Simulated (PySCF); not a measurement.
# C5H12O3Si2: what the fields show

Input file:

```
{"job": {"kind": "nmr", "xc": "PBE0", "basis": "pcSseg-1"}, "charge": 0, "multiplicity": 1}
O      3.233124     1.865280    -1.707712
C      2.288426     2.227007    -1.069886
O      1.373296     1.475776    -0.493035
C      1.484064     0.055157    -0.611006
C      1.175128    -0.700270     0.684796
C      0.176965    -1.588693    -0.087818
Si    -1.547016    -1.811705     0.682091
O     -2.173900    -0.353991     0.985392
Si    -2.482049     1.236326     1.103777
C      0.291220    -0.628124    -1.290386
H      2.048272     3.286421    -0.868760
H      2.452093    -0.183837    -1.059130
H      0.690359    -0.049896     1.410515
H      2.017629    -1.203050     1.155469
H      0.629787    -2.551298    -0.325908
H     -2.450999    -2.461319    -0.264394
H     -1.441927    -2.486881     1.973589
H     -1.386939     1.970358     0.473567
H     -2.573211     1.510178     2.536208
H     -3.750270     1.441504     0.407284
H      0.491519    -1.079208    -2.259946
H     -0.555982     0.049651    -1.375554
```

Launched as:

```sh
OMP_NUM_THREADS=1 python probes_run.py task.json out
```

Geometry: GFN2-xTB.

The calculation used PySCF 2.14.0, PBE0/pcSseg-1, SCF density, gas phase, non-relativistic.

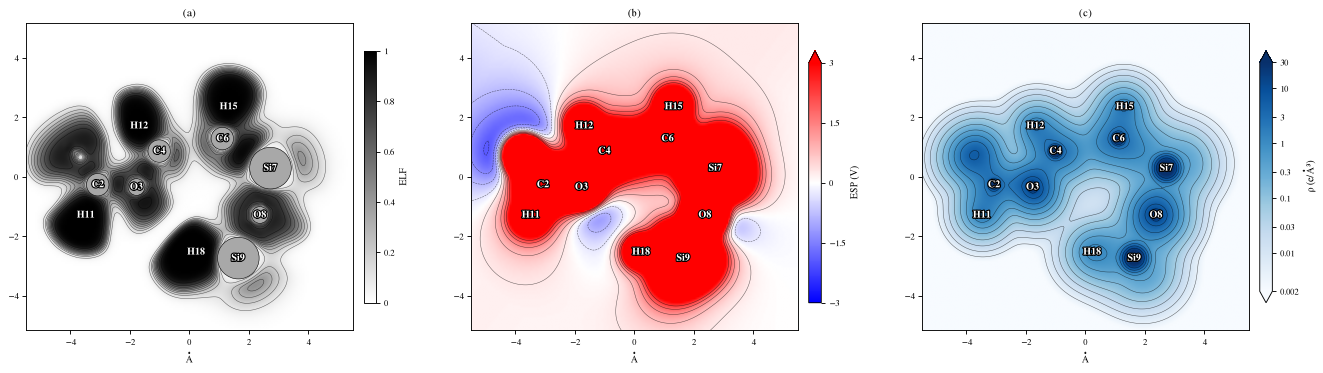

Figure 1. (a) electron localisation function; (b) molecular electrostatic potential; (c) total electron density on the plane of atoms Si7, C6 and H15. Grey discs cover the atomic cores in the ELF map.

Question: Read the bonding off the picture.

Answer:
- The plane passes through C, O, Si and H nuclei.
- Si–O (1.62 Å): ρ at the midpoint is about 1.1 e/Å³; the ELF peaks at about 0.85 between the atoms: a short, strongly polar bond.
- C–Si (1.90 Å): ρ is about 0.94 e/Å³ halfway; the ELF peaks at about 0.95 between the atoms: localised, covalent bonding.
- C–H (1.10 Å): ρ is about 2.1 e/Å³ halfway; the ELF climbs to about 1 towards the hydrogen, as it does in any bond to H; an ordinary covalent bond to hydrogen.
- C–O (1.32 Å): ρ is about 2.6 e/Å³ halfway; the ELF peaks at about 0.90 between the atoms; a shared but strongly polarised pair.
- Si–H (1.46 Å): ρ at the midpoint is about 0.83 e/Å³; the ELF climbs to about 1 towards the hydrogen.
- The ELF also peaks beside O8 and O1, away from the bonds: lone-pair regions.
- In this plane, outside the dense part of the molecule, the potential is most negative (−1.9 V) near O1, which lies off the plane.

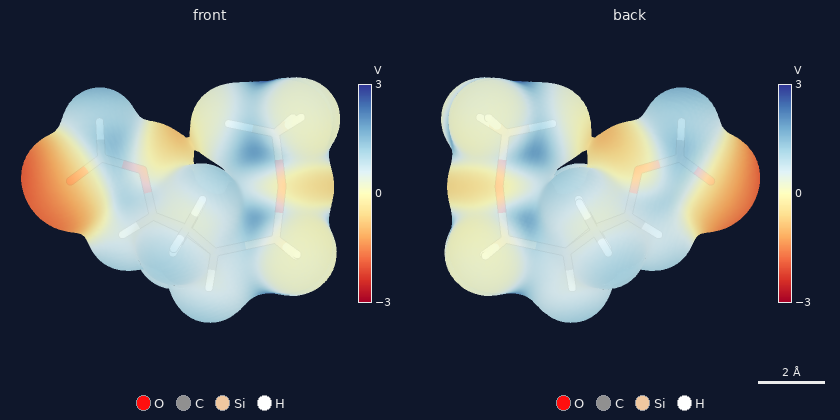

Figure 2. The electrostatic potential painted on the density surface at 0.004 e/bohr³, seen from the front and from behind; the colour scale runs from red (negative) to blue (positive).

Question: Where is the surface potential most negative and most positive?

Answer: The most negative region (about −1.8 V) lies over O1, the most positive (about +2.4 V) over Si7 and Si9. O1 is a likely acceptor of a hydrogen bond.

Question: What dipole moment does the calculation give?

Answer: Its dipole moment is 1.48 D.

Time and hardware: the PBE0/pcSseg-1 NMR shielding run behind this (22 atoms in its input) took 79 s on one thread of Arm Neoverse V2, with a peak memory of 1.1 GiB. The host was shared, so the time is rough.
